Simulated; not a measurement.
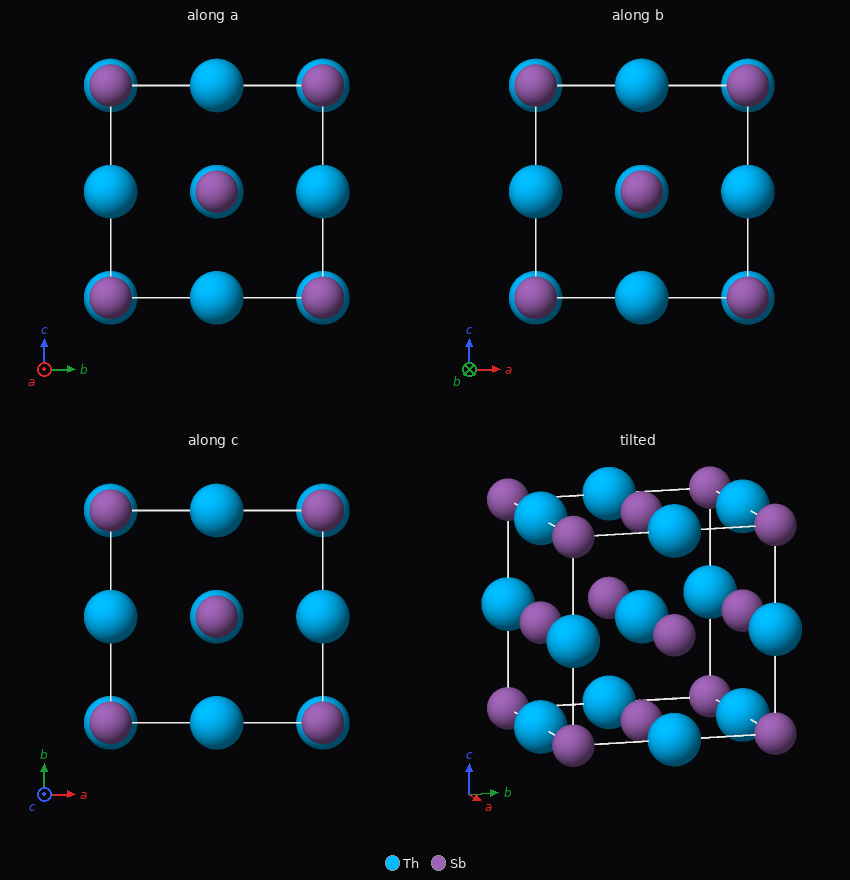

We look at a spheres-only model of the crystal along the a axis, along the b axis, along the c axis and slightly off an axis. The wireframe shows the conventional unit cell.

Lattice parameters: a = 6.513 Å, b = 6.513 Å, c = 6.513 Å, α = 90.00°, β = 90.00°, γ = 90.00°. Put a along x and b in the xy plane.

Write the structure as a POSCAR file.

Answer.
```
Th Sb
1.0
     6.513    0.000    0.000
     0.000    6.513    0.000
     0.000    0.000    6.513
Th Sb
4 4
Direct
  0.5000 0.0000 0.0000
  0.5000 0.5000 0.5000
  0.0000 0.0000 0.5000
  0.0000 0.5000 0.0000
  0.0000 0.0000 0.0000
  0.0000 0.5000 0.5000
  0.5000 0.0000 0.5000
  0.5000 0.5000 0.0000
```

Provenance: a structure type known for this compound. Earlier steps of the study may have refined or changed the cell and positions. An electronic-structure calculation with the program was run on it.

At this level of theory the cell isn't at rest (stretched, at -5 GPa), so its distances can differ from those at equilibrium, the more so the softer the solid.

Cost: the PBE single point behind this (2 atoms in its input) needed 0.92 s (wall time) on 8 threads of Arm Neoverse V1, with a peak memory of 0.41 GiB. The command was `dft run input.yaml --threads 8 --pin off --max-ram 12288MiB --backend cpu --events-out ev --progress --plain --runs-dir out`. The host was shared, and the program was a development build.
